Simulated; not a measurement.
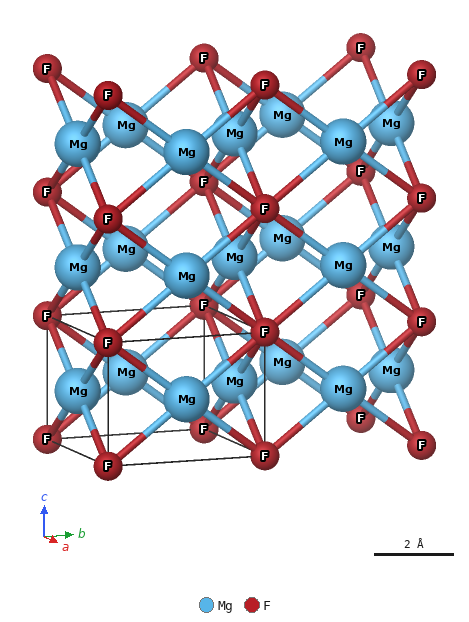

Fig. 1: The starting structure (ball-and-stick view of the cell of the calculation, repeated 1 × 2 × 3, seen slightly off an axis).

**Run report: Mg₂F, geometry relaxation**

System: Mg₂F (3 atoms in the cell).
Method: DFT, PBE, plane waves, PAW, no spin polarisation.

The structure was made by swapping elements on the sites of another compound; it need not be a known phase.

## Input
```yaml
crystal:
  lattice:
    - [4.2613353582, 0.0, 0.0]
    - [0.0, 4.2613353582, 0.0]
    - [0.0, 0.0, 3.1798735361]
  atoms:
    - { symbol: Mg, position: [0.0, 0.5, 0.5] }
    - { symbol: Mg, position: [0.5, 0.0, 0.5] }
    - { symbol: F, position: [0.0, 0.0, 0.0] }
basis:
  ecutwfc: 420
kpoints:
  mp_grid: { grid: [18, 18, 21] }
hamiltonian:
  xc: pbe
scf:
  occupations: { method: fermi_dirac, width: 0.3 }
output:
  forces: true
  eigenvalues: true
  stress: true
relax:
  adjacent_minimum: "off"
  f_tol: 0.01
  max_steps: 80
  cell: { stress_tol: 0.05 }
```

Command:
```bash
dft run input.yaml --threads 1 --pin off --max-ram 2560MiB --backend cpu --events-out ev --progress --plain --runs-dir out
```

## Log
```
The last accepted step is kept in [file] (removed where the run ends without a failure and the disk answers)
band count auto-derived: 19 (N_el = 27.0; filled up to band 14; 18 by the electrons, moments and atoms)
Engine: dft, x86_64-unknown-linux-gnu
Pseudopotentials: kind: paw
Pseudopotential: Mg, paw, valence charge 10, recommended cutoff 420 eV (normal), Mg.paw
Pseudopotential: F, paw, valence charge 7, recommended cutoff 420 eV (normal), F.paw
Functional definition: PBE
  parameter kappa = 0.804
  parameter beta = 0.06672455060314922
  exchange = pbe_x(kappa = kappa, mu = beta*pi^2/3)
  correlation = pbe_c(beta = beta)
Crystal: 3 atoms, lattice volume = 57.743 Å³
Basis set: ecut = 420 eV, 1123 PW (Γ), exchange–correlation on 60×60×48 points (8 copies of the dense FFT grid, shifted against one another)
Bands: 19, of which v1, the nominal top of the filled ones, is band 14 counted from 1 (13 counted from 0)
Symmetry: 16 space group operations
Space group: P4/mmm (ITA 123), of the structure as read, at distance tolerance 3.9e-5 Å
k-points: 605 of 6804
Non-local potential: Mg, projectors of the file, l = 0: 3, l = 1: 2, l = 2: 1
Non-local potential: F, projectors of the file, l = 0: 2, l = 1: 2, l = 2: 1
PAW form: soft (Blöchl's): semilocal exchange-correlation on the pseudo side does not see the compensation charge
PAW one-centre angular grid: Mg, 110 points (default); XC on 64 Gauss nodes
PAW one-centre angular grid: F, 110 points (default); XC on 64 Gauss nodes
Initial density: superposition of atomic densities (neutral atoms: chi_scale 0, normalization atom), corrected by the library's trained network
Initial wavefunctions: pseudopotential atomic-orbital guess
Functional: x = pbe(κ = 0.804, μ = 0.2195149727645171), c = pbe(β = 0.06672455060314922)
SCF iter   1: F=—  HF=-4656.042050 eV  |F-HF|=—  |Δ(HF+E_count)|=         —  Δρ=4.63e-3  dr2=1.26e-2  ethr=1.77e-3  ⟨swp⟩=5.0  Hψ=47001  notcnv=0
preconditioner: auto → Kerker (q_TF=auto, 2.404 Å⁻¹)  [metal: Δε(μ)=0.006 eV  Ē_g=9.178 eV  σ=0.300 eV  W_gap=0.00  n_scr=10 (ndim 8)  ℏωp=14.7 eV  f_vac=0.000  D(μ)=0.96/eV (n_scr^D=4)]
SCF iter   2: F=—  HF=-4656.038805 eV  |F-HF|=—  |Δ(HF+E_count)|=   3.24e-3  Δρ=1.96e-3  dr2=2.02e-3  ethr=4.68e-5  ⟨swp⟩=2.0  Hψ=19488  notcnv=0
SCF iter   3: F=—  HF=-4656.039019 eV  |F-HF|=—  |Δ(HF+E_count)|=   2.14e-4  Δρ=1.10e-3  dr2=9.32e-4  ethr=7.47e-6  ⟨swp⟩=1.0  Hψ=11495  notcnv=0
SCF iter   4: F=—  HF=-4656.039176 eV  |F-HF|=—  |Δ(HF+E_count)|=   1.57e-4  Δρ=2.24e-4  dr2=3.60e-5  ethr=3.45e-6  ⟨swp⟩=1.7  Hψ=12676  notcnv=0
SCF iter   5: F=—  HF=-4656.039135 eV  |F-HF|=—  |Δ(HF+E_count)|=   4.17e-5  Δρ=7.52e-5  dr2=2.23e-6  ethr=1.33e-7  ⟨swp⟩=2.0  Hψ=12954  notcnv=0
SCF iter   6: F=—  HF=-4656.039135 eV  |F-HF|=—  |Δ(HF+E_count)|=   1.20e-8  Δρ=2.28e-5  dr2=3.35e-7  ethr=8.26e-9  ⟨swp⟩=2.0  Hψ=14807  notcnv=0
SCF iter   7: F=-4656.039135 eV  HF=-4656.039135 eV  |F-HF|=5.03e-8  |Δ(HF+E_count)|=   2.32e-8  Δρ=1.07e-5  dr2=5.29e-8  ethr=3.70e-10  ⟨swp⟩=5.0  Hψ=39209  notcnv=0
SCF 1 converged in 7 iterations: F = -4656.039135 eV  dr2 = 5.29e-8
  greatest PAW one-centre occupation: 1.000 electrons in one spin orbital (limit 2), on the Mg atom at site 1 (counted from 0), in its partial waves of l = 0
relax step   1: F+E_penalty+E_count = -4656.03913452 eV  Δ(F+E_penalty+E_count) = +0.000e0 eV  max|allowed force component| = 2.656e-29 eV/Å  Δτ_max = 0.0000 Å  P = +0.054 GPa  Ω = 57.743 Å³  (7 SCF iters, dr2 threshold 1.00e-7 eV, accepted)
Crystal: 3 atoms, lattice volume = 57.784 Å³
Basis set: ecut = 420 eV, 1115 PW (Γ), exchange–correlation on 60×60×48 points (8 copies of the dense FFT grid, shifted against one another)
Initial density: handed on by an earlier stage of this run
Initial wavefunctions: those handed on with the density
iter 1 solved again at ethr=4.33e-6 eV; its pass at ethr=3.10e-3 eV (dr2=1.17e-3 eV) is discarded
SCF iter   1: F=—  HF=-4656.042356 eV  |F-HF|=—  |Δ(HF+E_count)|=         —  Δρ=1.31e-3  dr2=1.22e-3  ethr=4.33e-6  ⟨swp⟩=1.9  Hψ=62491  notcnv=0
preconditioner: auto → Kerker (q_TF=auto, 2.403 Å⁻¹)  [metal: Δε(μ)=0.007 eV  Ē_g=9.249 eV  σ=0.300 eV  W_gap=0.01  n_scr=10 (ndim 8)  ℏωp=14.7 eV  f_vac=0.000  D(μ)=0.98/eV (n_scr^D=4)]
SCF iter   2: F=—  HF=-4656.042186 eV  |F-HF|=—  |Δ(HF+E_count)|=   1.70e-4  Δρ=8.17e-4  dr2=5.70e-4  ethr=4.33e-6  ⟨swp⟩=1.0  Hψ=11495  notcnv=0
SCF iter   3: F=—  HF=-4656.042081 eV  |F-HF|=—  |Δ(HF+E_count)|=   1.05e-4  Δρ=6.64e-4  dr2=2.06e-4  ethr=2.11e-6  ⟨swp⟩=2.0  Hψ=13443  notcnv=0
SCF iter   4: F=—  HF=-4656.042014 eV  |F-HF|=—  |Δ(HF+E_count)|=   6.67e-5  Δρ=1.40e-4  dr2=6.43e-6  ethr=7.62e-7  ⟨swp⟩=2.0  Hψ=14641  notcnv=0
SCF iter   5: F=-4656.042015 eV  HF=-4656.042015 eV  |F-HF|=3.89e-8  |Δ(HF+E_count)|=   7.91e-7  Δρ=1.74e-5  dr2=2.24e-7  ethr=1.11e-9  ⟨swp⟩=3.9  Hψ=46405  notcnv=0
SCF 2 converged in 5 iterations: F = -4656.042015 eV  dr2 = 2.24e-7
relax step   2: F+E_penalty+E_count = -4656.04201472 eV  Δ(F+E_penalty+E_count) = -2.880e-3 eV  max|allowed force component| = 4.404e-30 eV/Å  Δτ_max = 0.0000 Å  P = -0.052 GPa  Ω = 57.784 Å³  energy of the carried Pulay correction = -6.402e-5 eV  (5 SCF iters, dr2 threshold 3.00e-7 eV, accepted)
Crystal: 3 atoms, lattice volume = 57.642 Å³
iter 1 solved again at ethr=8.45e-7 eV; its pass at ethr=3.10e-3 eV (dr2=2.28e-4 eV) is discarded
SCF iter   1: F=—  HF=-4656.042467 eV  |F-HF|=—  |Δ(HF+E_count)|=         —  Δρ=5.08e-4  dr2=2.09e-4  ethr=8.45e-7  ⟨swp⟩=2.0  Hψ=59773  notcnv=0
preconditioner: auto → Kerker (q_TF=auto, 2.404 Å⁻¹)  [metal: Δε(μ)=0.012 eV  Ē_g=9.247 eV  σ=0.300 eV  W_gap=0.01  n_scr=10 (ndim 8)  ℏωp=14.7 eV  f_vac=0.000  D(μ)=0.98/eV (n_scr^D=4)]
SCF iter   2: F=—  HF=-4656.042432 eV  |F-HF|=—  |Δ(HF+E_count)|=   3.52e-5  Δρ=3.18e-4  dr2=8.24e-5  ethr=7.76e-7  ⟨swp⟩=1.5  Hψ=11854  notcnv=0
SCF iter   3: F=—  HF=-4656.042408 eV  |F-HF|=—  |Δ(HF+E_count)|=   2.31e-5  Δρ=2.40e-4  dr2=4.37e-5  ethr=3.05e-7  ⟨swp⟩=2.0  Hψ=13915  notcnv=0
SCF iter   4: F=—  HF=-4656.042397 eV  |F-HF|=—  |Δ(HF+E_count)|=   1.15e-5  Δρ=5.83e-5  dr2=1.60e-6  ethr=1.62e-7  ⟨swp⟩=2.0  Hψ=13667  notcnv=0
SCF iter   5: F=-4656.042397 eV  HF=-4656.042397 eV  |F-HF|=4.03e-8  |Δ(HF+E_count)|=   7.15e-8  Δρ=1.11e-5  dr2=1.04e-7  ethr=4.47e-10  ⟨swp⟩=3.6  Hψ=50001  notcnv=0
SCF 3 converged in 5 iterations: F = -4656.042397 eV  dr2 = 1.04e-7
relax step   3: F+E_penalty+E_count = -4656.04239680 eV  Δ(F+E_penalty+E_count) = -3.821e-4 eV  max|allowed force component| = 4.165e-29 eV/Å  Δτ_max = 0.0000 Å  P = +0.019 GPa  Ω = 57.642 Å³  energy of the carried Pulay correction = +1.222e-4 eV  (5 SCF iters, dr2 threshold 1.21e-7 eV, accepted)
Initial wavefunctions: pseudopotential atomic-orbital guess (no wavefunctions were taken with the density)
iter 1 solved again at ethr=7.94e-7 eV; its pass at ethr=3.10e-3 eV (dr2=2.14e-4 eV) is discarded
SCF iter   1: F=—  HF=-4656.042516 eV  |F-HF|=—  |Δ(HF+E_count)|=         —  Δρ=8.35e-5  dr2=5.44e-7  ethr=7.94e-7  ⟨swp⟩=3.0  Hψ=77835  notcnv=0
eigensolver tolerance schedule: the retry pair's looser diagonalisation over-reported the residual by 393.17 of it (diagonalisation noise at 0.11 of the residual, at the tolerance the schedule requests for it); recorded, not acted on — ethr = c·dr2/N_el stays at c = 1.0e-1
preconditioner: auto → Kerker (q_TF=auto, 2.404 Å⁻¹)  [metal: Δε(μ)=0.012 eV  Ē_g=9.255 eV  σ=0.300 eV  W_gap=0.01  n_scr=10 (ndim 8)  ℏωp=14.7 eV  f_vac=0.000  D(μ)=0.98/eV (n_scr^D=4)]
SCF iter   2: F=—  HF=-4656.042510 eV  |F-HF|=—  |Δ(HF+E_count)|=   6.61e-6  Δρ=4.38e-5  dr2=1.73e-7  ethr=2.01e-9  ⟨swp⟩=2.2  Hψ=17048  notcnv=0
SCF iter   3: F=—  HF=-4656.042510 eV  |F-HF|=—  |Δ(HF+E_count)|=   7.68e-7  Δρ=4.26e-6  dr2=1.39e-8  ethr=6.41e-10  ⟨swp⟩=2.0  Hψ=14908  notcnv=0
SCF iter   4: F=—  HF=-4656.042510 eV  |F-HF|=—  |Δ(HF+E_count)|=   1.28e-9  Δρ=2.74e-6  dr2=7.38e-9  ethr=5.16e-11  ⟨swp⟩=2.0  Hψ=14512  notcnv=0
SCF iter   5: F=—  HF=-4656.042510 eV  |F-HF|=—  |Δ(HF+E_count)|=  9.39e-10  Δρ=1.78e-6  dr2=2.00e-9  ethr=2.73e-11  ⟨swp⟩=2.1  Hψ=13995  notcnv=0
SCF iter   6: F=—  HF=-4656.042510 eV  |F-HF|=—  |Δ(HF+E_count)|=  7.32e-10  Δρ=5.18e-7  dr2=2.29e-10  ethr=7.40e-12  ⟨swp⟩=2.1  Hψ=15332  notcnv=0
SCF iter   7: F=-4656.042510 eV  HF=-4656.042510 eV  |F-HF|=2.73e-12  |Δ(HF+E_count)|=  7.64e-11  Δρ=8.99e-8  dr2=6.00e-12  ethr=1.00e-12  ⟨swp⟩=4.2  Hψ=53461  notcnv=0
SCF 4 converged in 7 iterations: F = -4656.042510 eV  dr2 = 6.00e-12
relax step   4: F+E_penalty+E_count = -4656.04251042 eV  Δ(F+E_penalty+E_count) = -1.136e-4 eV  max|allowed force component| = 4.286e-29 eV/Å  Δτ_max = 0.0000 Å  P = +0.022 GPa  Ω = 57.642 Å³  stress off target by 4.30e-2 GPa  SCF on the basis re-selected at this cell (its energy is not comparable with the rows above)  (7 SCF iters)
```

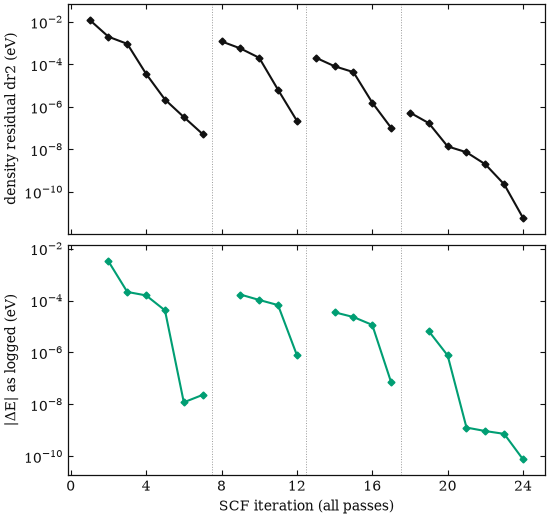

Fig. 2: Convergence of the self-consistent field: density residual dr2 and size of the energy change against the SCF iteration. The dotted lines part the SCF passes of the relaxation: geometry steps, rejected trials and re-solves on a re-selected basis. The passes take 7, 5, 5 and 7 iterations.

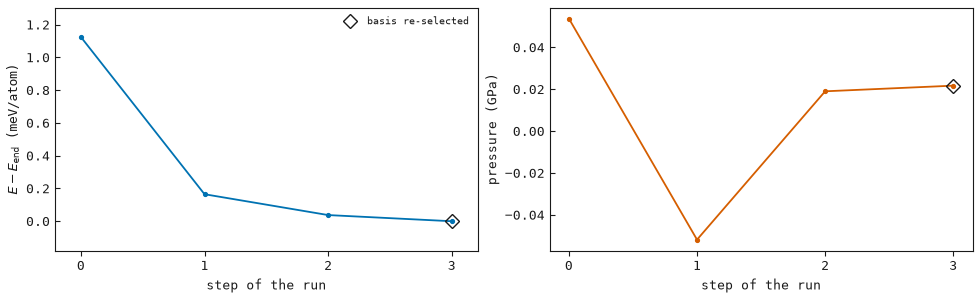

Fig. 3: Progress of the relaxation, step by step (the first geometry is step 0 here and step 1 in the log).

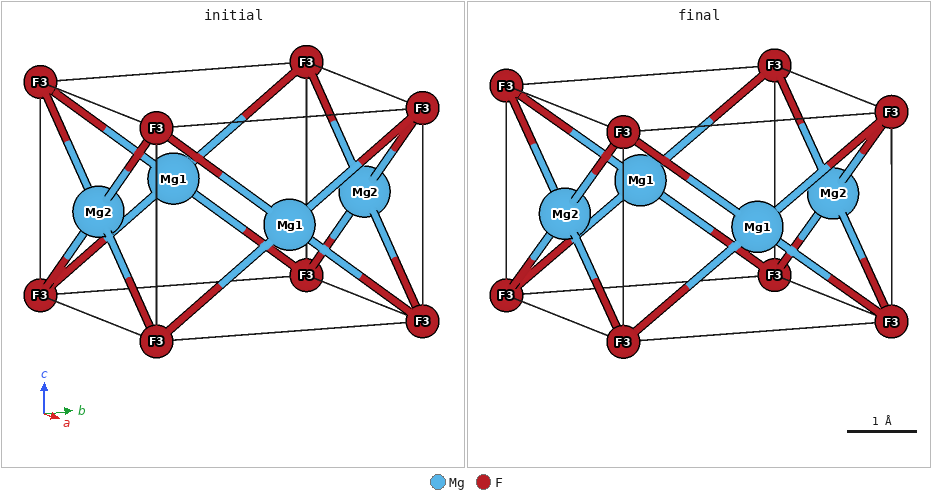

Fig. 4: Before (left) and after (right) the relaxation, at one scale (ball-and-stick view of the cell of the calculation, seen slightly off an axis). No atom moves by more than 0.005 Å relative to the cell. Cell: a = b 4.261 → 4.295 Å (+0.8 %), c 3.180 → 3.125 Å (−1.7 %). Volume −0.2 %. The space group stays P4/mmm (No. 123). After 2 geometry steps the energy has fallen by 1.1 meV per atom. All forces vanish by symmetry, so only the cell relaxes. Pressure: 0.05 GPa at the start and 0.02 GPa at the end. A last SCF at the same geometry on a re-selected plane-wave basis shifts the energy by next to nothing (0.0 meV per atom). (Atoms are counted from 1 in the order of the input.)

```
basis re-selected at this cell: Δ(F+E_penalty+E_count) = -1.136e-4 eV, ΔP = +0.003 GPa vs the last step (what re-selecting the basis moved, of the pressure what is left beyond the Pulay correction that the steps carried, after the strain that the cell walked since its last selection, with what the two solves' SCF thresholds leave and, on support functions, any second-order correction that the steps lacked; it is no measure of the basis error at this ecutwfc). This SCF's stress stands 4.30e-2 GPa from its target on what of the cell is left free (relax.cell.stress_tol is 5.00e-2 GPa) and its largest allowed force component is 4.29e-29 eV/Å (relax.f_tol is 1.00e-2 eV/Å): within both
SCF converged after 7 iterations
Free energy (F): -4656.042510 eV
Harris-Foulkes:  -4656.042510 eV  (|F-HF|=2.73e-12)
Internal energy: -4655.752607 eV  (E = F + TS)
E sigma→0 (E₀):  -4655.897559 eV
Entropy (-TS):   -0.289903 eV (-96.634 meV/atom)
Fermi energy:    5.617524 eV
--- Per-component energies (eV) ---
  E_band       = -772.928150
  E_kinetic    = 355.084758
  E_local      = -3921.611479  (includes V_loc(G=0)·N_el)
  E_nonlocal   = 265.656091
  E_hartree    = 1413.836197
  E_xc         = -136.117814
  E_vxc        = -174.895534  (∫ρ·V_xc dr)
  E_paw        = -786.371636  (= ΣΔE_a)
  E_vpaw       = -124.836401  (= ΣTr[D̂ρ^β])
  E_aug_tail   = 0.002050  (compensation charges beyond the density's cutoff)
  E_ewald      = -1846.230775
  E_smearing   = -0.289903  (= −TS)
  E_closure    = 0.000000  (closes the sum)
  Σ components = -4656.042510   (vs F -4656.042510, Δ=0.00e0)
--- Forces (eV/Å), atoms counted from 1 ---
  atom   1  Mg     0.00000000     0.00000000     0.00000000
  atom   2  Mg    -0.00000000     0.00000000    -0.00000000
  atom   3  F     -0.00000000     0.00000000     0.00000000
  max |Σ_I F_I| component: 4.88e-29 eV/Å
--- Stress (GPa, compression-positive) ---
        0.042956      -0.000000      -0.000000
       -0.000000       0.042956      -0.000000
       -0.000000      -0.000000      -0.020731
  P = ⅓ Tr σ = 0.0217 GPa (0.217 kbar)
--- Band table (eV; the first three rows and the last of 605) ---
  k-point 0: bands = ["-71.2760", "-71.2722", "-38.0558", "-38.0558", "-38.0337", "-38.0291", "-37.9960", "-37.9960", "-18.9140", "-0.7988", "-0.7988", "-0.0336", "0.3456", "7.1585", "8.2680", "8.2680", "10.2088", "12.8101", "13.1723"]
  k-point 1: bands = ["-71.2760", "-71.2722", "-38.0557", "-38.0557", "-38.0341", "-38.0295", "-37.9960", "-37.9960", "-18.9112", "-0.7920", "-0.7920", "-0.1573", "0.4757", "7.1914", "8.2840", "8.2840", "10.2548", "12.4435", "13.2033"]
  k-point 2: bands = ["-71.2759", "-71.2721", "-38.0556", "-38.0556", "-38.0355", "-38.0308", "-37.9958", "-37.9958", "-18.9030", "-0.7723", "-0.7723", "-0.3765", "0.7176", "7.2896", "8.3316", "8.3316", "10.3830", "11.6917", "13.2957"]
  k-point 604: bands = ["-71.2729", "-71.2729", "-38.0665", "-38.0513", "-38.0513", "-38.0364", "-38.0122", "-37.9825", "-18.7785", "-1.4265", "-0.7332", "-0.7332", "6.3708", "6.7974", "6.7974", "8.0500", "8.4584", "8.4584", "9.7503"]
--- Relaxed structure (3 steps of the walk, 3 accepted, 1 SCFs on fresh bases) ---
  F+E_penalty+E_count = -4656.04251042 eV   max|allowed force component| = 4.286e-29 eV/Å   (the final SCF, on the basis selected at the relaxed cell)
  cell:  # Å, volume = 57.6423 Å³
    - [4.294505789282976, 4.7775102279244525e-34, 0.0]
    - [4.7775102279244525e-34, 4.294505789282976, 0.0]
    - [0.0, 0.0, 3.1254689316808015]
  atoms:
    - { symbol: Mg, position: [5.752416430210678e-36, 0.49999999999999994, 0.5] }
    - { symbol: Mg, position: [0.49999999999999994, -4.413618744407722e-38, 0.5] }
    - { symbol: F, position: [-8.459435926780425e-36, 4.413618744407179e-38, 0.0] }
```

## Trajectory as extended XYZ (Å, eV, eV/Å), 4 frames, from step=1 to step=4
```
3
Lattice="4.2613 0.0000 0.0000 0.0000 4.2613 0.0000 0.0000 0.0000 3.1799" Properties=species:S:1:pos:R:3:forces:R:3 step=1 energy=-4656.03913 pressure_GPa=0.05
Mg    0.0000    2.1307    1.5899    0.0000   0.0000   0.0000
Mg    2.1307    0.0000    1.5899    0.0000   0.0000   0.0000
F     0.0000    0.0000    0.0000    0.0000   0.0000   0.0000
3
Lattice="4.2889 0.0000 0.0000 0.0000 4.2889 0.0000 0.0000 0.0000 3.1413" Properties=species:S:1:pos:R:3:forces:R:3 step=2 energy=-4656.04201 pressure_GPa=-0.05
Mg    0.0000    2.1445    1.5707    0.0000   0.0000   0.0000
Mg    2.1445    0.0000    1.5707    0.0000   0.0000   0.0000
F     0.0000    0.0000    0.0000    0.0000   0.0000   0.0000
3
Lattice="4.2945 0.0000 0.0000 0.0000 4.2945 0.0000 0.0000 0.0000 3.1255" Properties=species:S:1:pos:R:3:forces:R:3 step=3 energy=-4656.04240 pressure_GPa=0.02
Mg    0.0000    2.1473    1.5627    0.0000   0.0000   0.0000
Mg    2.1473    0.0000    1.5627    0.0000   0.0000   0.0000
F     0.0000    0.0000    0.0000    0.0000   0.0000   0.0000
3
Lattice="4.2945 0.0000 0.0000 0.0000 4.2945 0.0000 0.0000 0.0000 3.1255" Properties=species:S:1:pos:R:3:forces:R:3 step=4 energy=-4656.04251 pressure_GPa=0.02
Mg    0.0000    2.1473    1.5627    0.0000   0.0000   0.0000
Mg    2.1473    0.0000    1.5627    0.0000   0.0000   0.0000
F     0.0000    0.0000    0.0000    0.0000   0.0000   0.0000
```

## Key numbers

```csv
quantity,value
outcome,converged
space group (tolerance 0.01 Å),P4/mmm (123)
electrons treated,27
free energy,−4656.0425 eV
Fermi energy,5.618 eV
gap on the k-point mesh,none (metallic)
pressure,0.02 GPa
final volume,57.64 Å³
largest force (length of the vector) at the end,under 0.001 eV/Å
final cell,"a = 4.295 Å, b = 4.295 Å, c = 3.125 Å, α = 90.00°, β = 90.00°, γ = 90.00°"
hardware,"1 thread of Intel Xeon (Granite Rapids), 192 GiB of memory available, shared host"
wall time,57 s
peak memory,0.79 GiB
```

## Remarks

Settings chosen away from the usual ones: scf.occupations.method set to fermi_dirac (from gaussian); scf.occupations.width set to 0.3 (from 0.1); kpoints.mp_grid.grid set to [18, 18, 21] (from [12, 12, 14]). These settings are looser than, or depart from, a standard set-up, so the numbers are not reference values for this system. The cell holds an odd number of electrons but the run has no spin polarisation, so it comes out as a metal.
